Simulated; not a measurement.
ThIr2: single-point calculation

System: ThIr2 (6 atoms in the cell).
Method: DFT PBEsol, scalar-relativistic, plane waves, PAW, no spin polarisation.

It belongs to a series of runs on one base structure; here: volume 19.453 Å³/atom.

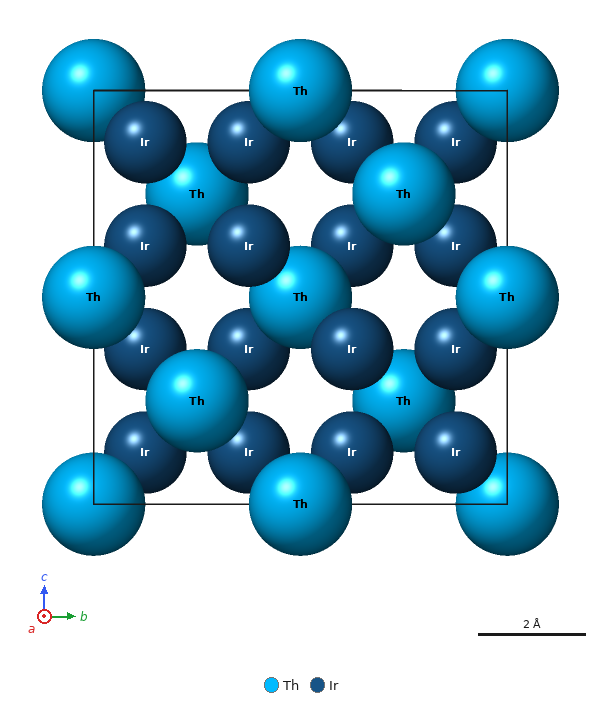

Fig. 1: The input geometry (spheres-only view of the cell 4 times as large as that of the calculation, set on its symmetry axes, along the a axis).

## The input
```yaml
crystal:
  lattice:
    - [0.0, 3.8788568449, 3.8788568449]
    - [3.8788568449, 0.0, 3.8788568449]
    - [3.8788568449, 3.8788568449, 0.0]
  atoms:
    - { symbol: Th, position: [0.75, 0.75, 0.75] }
    - { symbol: Th, position: [0.5, 0.5, 0.5] }
    - { symbol: Ir, position: [0.125, 0.125, 0.125] }
    - { symbol: Ir, position: [0.625, 0.125, 0.125] }
    - { symbol: Ir, position: [0.125, 0.625, 0.125] }
    - { symbol: Ir, position: [0.125, 0.125, 0.625] }
basis:
  ecutwfc: 420
  ecutrho_ratio: 4
kpoints:
  mp_grid: { grid: [8, 8, 8] }
hamiltonian:
  xc: pbesol
scf:
  occupations: { method: gaussian, width: 0.05 }
output:
  forces: true
  stress: true
  eigenvalues: true
```

Command:
```bash
dft run input.yaml --threads 4 --pin off --max-ram 8192MiB --backend cpu --events-out ev --progress --plain --runs-dir out
```

## Log
```
Engine: dft, x86_64-unknown-linux-gnu
Pseudopotentials: kind: paw
Pseudopotential: Th, paw, valence charge 12, recommended cutoff 420 eV (normal), Th.paw
Pseudopotential: Ir, paw, valence charge 17, recommended cutoff 420 eV (normal), Ir.paw
Functional definition: PBEsol
  exchange = pbesol_x
  correlation = pbesol_c
Crystal: 6 atoms, lattice volume = 116.719 Å³
Basis set: ecut = 420 eV, 2277 PW (Γ), exchange–correlation on 80×80×80 points (8 copies of the dense FFT grid, shifted against one another)
Bands: 56, of which v1, the nominal top of the filled ones, is band 46 counted from 1 (45 counted from 0)
Symmetry: 48 space group operations
Space group: Fd-3m (ITA 227), of the structure as read, at distance tolerance 4.9e-5 Å
k-points: 29 of 512
Non-local potential: Th, projectors of the file, l = 0: 3, l = 1: 2, l = 2: 2, l = 3: 3
Non-local potential: Ir, projectors of the file, l = 0: 3, l = 1: 2, l = 2: 2, l = 3: 1
PAW form: soft (Blöchl's): semilocal exchange-correlation on the pseudo side does not see the compensation charge
PAW frozen core: Th, regenerated for the run's functional, and the local potential with it (the file was generated under x = pbe(κ = 0.804, μ = 0.2195149727645171), c = pbe(β = 0.06672455060314922))
PAW frozen core: Ir, regenerated for the run's functional, and the local potential with it (the file was generated under x = pbe(κ = 0.804, μ = 0.2195149727645171), c = pbe(β = 0.06672455060314922))
PAW one-centre angular grid: Th, 590 points (default); XC on 64 Gauss nodes
PAW one-centre angular grid: Ir, 590 points (default); XC on 64 Gauss nodes
Initial density: superposition of atomic densities (neutral atoms: chi_scale 0, normalization atom), corrected by the library's trained network
Initial wavefunctions: pseudopotential atomic-orbital guess
Functional: x = pbesol(κ = 0.804, μ = 0.12345679012345678), c = pbesol(β = 0.046)
SCF iter   1: F=—  HF=-73312.955836 eV  |F-HF|=—  |Δ(HF+E_count)|=         —  Δρ=7.39e-3  dr2=8.02e-2  ethr=1.77e-3  ⟨swp⟩=6.9  Hψ=5878  notcnv=0  defer=11
preconditioner: auto → Kerker (q_TF=auto, 2.622 Å⁻¹)  [metal: Δε(μ)=0.010 eV  Ē_g=7.652 eV  σ=0.050 eV  W_gap=0.12  n_scr=26 (ndim 8)  ℏωp=25.7 eV  f_vac=0.000  D(μ)=7.93/eV (n_scr^D=64)]
SCF iter   2: F=—  HF=-73312.948229 eV  |F-HF|=—  |Δ(HF+E_count)|=   7.61e-3  Δρ=3.59e-3  dr2=1.55e-2  ethr=8.71e-5  ⟨swp⟩=1.4  Hψ=1912  notcnv=0  defer=17
SCF iter   3: F=—  HF=-73312.946025 eV  |F-HF|=—  |Δ(HF+E_count)|=   2.20e-3  Δρ=6.51e-4  dr2=9.57e-4  ethr=1.68e-5  ⟨swp⟩=2.0  Hψ=2146  notcnv=0  defer=17
SCF iter   4: F=—  HF=-73312.945977 eV  |F-HF|=—  |Δ(HF+E_count)|=   4.81e-5  Δρ=4.09e-4  dr2=2.71e-4  ethr=1.04e-6  ⟨swp⟩=2.0  Hψ=2155  notcnv=0  defer=17
SCF iter   5: F=—  HF=-73312.945941 eV  |F-HF|=—  |Δ(HF+E_count)|=   3.57e-5  Δρ=1.57e-4  dr2=3.98e-5  ethr=2.94e-7  ⟨swp⟩=1.2  Hψ=1570  notcnv=0  defer=17
SCF iter   6: F=—  HF=-73312.945929 eV  |F-HF|=—  |Δ(HF+E_count)|=   1.19e-5  Δρ=2.41e-5  dr2=9.29e-7  ethr=4.32e-8  ⟨swp⟩=2.0  Hψ=2085  notcnv=0  defer=20
SCF iter   7: F=-73312.945929 eV  HF=-73312.945929 eV  |F-HF|=1.32e-8  |Δ(HF+E_count)|=   1.03e-7  Δρ=3.24e-6  dr2=1.68e-8  ethr=1.09e-10  ⟨swp⟩=11.2  Hψ=6761  notcnv=0
SCF 1 converged in 7 iterations: F = -73312.945929 eV  dr2 = 1.68e-8
  greatest PAW one-centre occupation: 1.000 electrons in one spin orbital (limit 2), on the Ir atom at site 3 (counted from 0), in its partial waves of l = 0
SCF converged after 7 iterations
Free energy (F): -73312.945929 eV
Harris-Foulkes:  -73312.945929 eV  (|F-HF|=1.32e-8)
Internal energy: -73312.935172 eV  (E = F + TS)
E sigma→0 (E₀):  -73312.940550 eV
Entropy (-TS):   -0.010758 eV (-1.793 meV/atom)
Fermi energy:    20.703482 eV
--- Per-component energies (eV) ---
  E_band       = -501.040545
  E_kinetic    = 2941.014928
  E_local      = -6881.813553  (includes V_loc(G=0)·N_el)
  E_nonlocal   = 626.567454
  E_hartree    = 2700.983087
  E_xc         = -1837.530525
  E_vxc        = -1553.947598  (∫ρ·V_xc dr)
  E_paw        = -60103.782039  (= ΣΔE_a)
  E_vpaw       = -1034.839303  (= ΣTr[D̂ρ^β])
  E_aug_tail   = 0.000212  (compensation charges beyond the density's cutoff)
  E_ewald      = -10759.710531
  E_core_change = 1.335796  (= ΣΔE_core)
  E_smearing   = -0.010758  (= −TS)
  E_closure    = 0.000000  (closes the sum)
  Σ components = -73312.945929   (vs F -73312.945929, Δ=0.00e0)
--- Forces (eV/Å), atoms counted from 1 ---
  atom   1  Th    -0.00000000    -0.00000000    -0.00000000
  atom   2  Th     0.00000000     0.00000000     0.00000000
  atom   3  Ir     0.00000000    -0.00000000    -0.00000000
  atom   4  Ir     0.00000000    -0.00000000    -0.00000000
  atom   5  Ir     0.00000000    -0.00000000     0.00000000
  atom   6  Ir     0.00000000    -0.00000000    -0.00000000
  max |Σ_I F_I| component: 1.39e-17 eV/Å
--- Stress (GPa, compression-positive) ---
      -10.963779       0.000000      -0.000000
        0.000000     -10.963779      -0.000000
        0.000000       0.000000     -10.963779
  P = ⅓ Tr σ = -10.9638 GPa (-109.638 kbar)
--- Band table (eV; the first three rows and the last of 29) ---
  k-point 0: bands = ["-71.2718", "-71.2335", "-71.2335", "-71.2335", "-28.6025", "-28.2434", "-28.2434", "-28.2434", "-28.1060", "-28.1060", "-27.9252", "-27.9252", "-27.9252", "-27.9003", "-27.9003", "-27.9003", "-18.6666", "-18.3494", "2.7926", "2.7926", "2.7926", "3.8806", "3.8806", "3.8806", "12.1375", "14.7968", "14.9758", "14.9758", "14.9758", "16.4884", "16.4884", "17.4529", "17.4529", "17.4529", "18.9888", "18.9888", "19.3344", "19.3344", "19.3344", "19.6836", "19.6836", "19.6836", "19.8017", "19.8017", "20.9693", "20.9693", "20.9693", "21.0724", "22.2118", "22.3628", "22.3628", "22.3628", "22.4737", "22.4737", "22.4737", "22.6339"]
  k-point 1: bands = ["-71.2707", "-71.2346", "-71.2335", "-71.2335", "-28.5884", "-28.2418", "-28.2373", "-28.2373", "-28.1027", "-28.1027", "-27.9423", "-27.9289", "-27.9289", "-27.9064", "-27.9064", "-27.9003", "-18.6571", "-18.3586", "2.7806", "2.7806", "2.8032", "3.8508", "3.8989", "3.8989", "12.3408", "14.9102", "15.0521", "15.0521", "15.1091", "16.5359", "16.5359", "17.2457", "17.3062", "17.3062", "18.8903", "18.8903", "19.1711", "19.4478", "19.4478", "19.6228", "19.6709", "19.6709", "19.8898", "19.8898", "20.3559", "20.7052", "20.7363", "20.7363", "22.2168", "22.2168", "22.3087", "22.4604", "22.4883", "22.5527", "22.5527", "22.8045"]
  k-point 2: bands = ["-71.2678", "-71.2375", "-71.2335", "-71.2335", "-28.5514", "-28.2363", "-28.2224", "-28.2224", "-28.0911", "-28.0911", "-27.9880", "-27.9487", "-27.9487", "-27.9139", "-27.9139", "-27.9003", "-18.6317", "-18.3835", "2.7535", "2.7535", "2.7950", "3.8278", "3.9411", "3.9411", "12.8705", "15.0676", "15.2450", "15.2450", "15.6039", "16.6831", "16.6831", "16.7452", "17.0972", "17.0972", "18.6241", "18.7529", "18.7529", "19.0539", "19.0539", "19.1492", "19.4903", "19.6332", "19.6332", "20.0813", "20.0813", "20.4420", "20.6886", "20.6886", "22.0826", "22.0826", "22.3274", "22.4713", "22.7379", "22.7379", "22.7502", "22.8895"]
  k-point 28: bands = ["-71.2527", "-71.2527", "-71.2335", "-71.2335", "-28.3645", "-28.3645", "-28.1479", "-28.1479", "-28.0715", "-28.0715", "-28.0352", "-28.0352", "-27.9563", "-27.9563", "-27.9446", "-27.9446", "-18.5070", "-18.5070", "2.5443", "2.5443", "3.3271", "3.3271", "4.1638", "4.1638", "14.7949", "14.7949", "16.1879", "16.1879", "16.3749", "16.3749", "16.6416", "16.6416", "17.3275", "17.3275", "17.4508", "17.4508", "17.9306", "17.9306", "17.9901", "17.9901", "19.2040", "19.2040", "19.2484", "19.2484", "20.3173", "20.3173", "21.2670", "21.2670", "22.1350", "22.1350", "22.3076", "22.3076", "22.8993", "22.8993", "22.9718", "22.9718"]
```

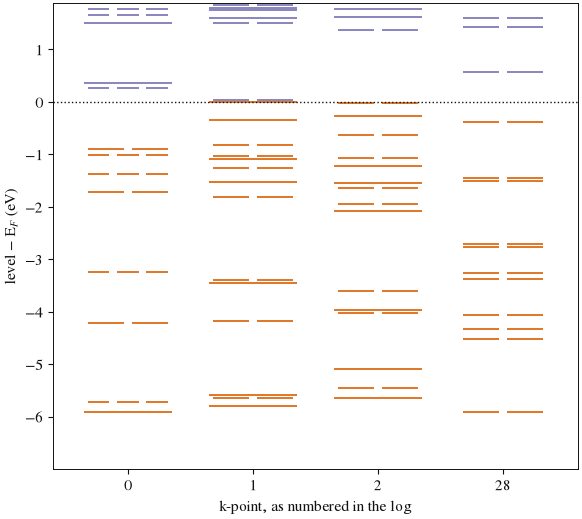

Fig. 2: Kohn–Sham levels near the Fermi level (dotted) at the few k-points that the log prints; levels within 0.02 eV of each other stand side by side. The system is metallic on the full mesh.

## Key numbers

- outcome: converged
- space group (tolerance 0.01 Å): Fd-3m (227)
- electrons treated: 92
- free energy: −73312.9459 eV
- Fermi energy: 20.703 eV
- gap on the k-point mesh: none (metallic)
- pressure: −10.96 GPa
- largest force (length of the vector): under 0.001 eV/Å
- hardware: 4 threads of AMD EPYC (Zen 5), 32 GiB of memory available, shared host
- wall time: 1.4 s (CPU time 5 s)
- peak memory: 0.63 GiB

## Notes

Spin–orbit coupling is left out, which matters for Ir and Th. The cell is under a tension of 11.0 GPa at this level, so it is not at its equilibrium volume.
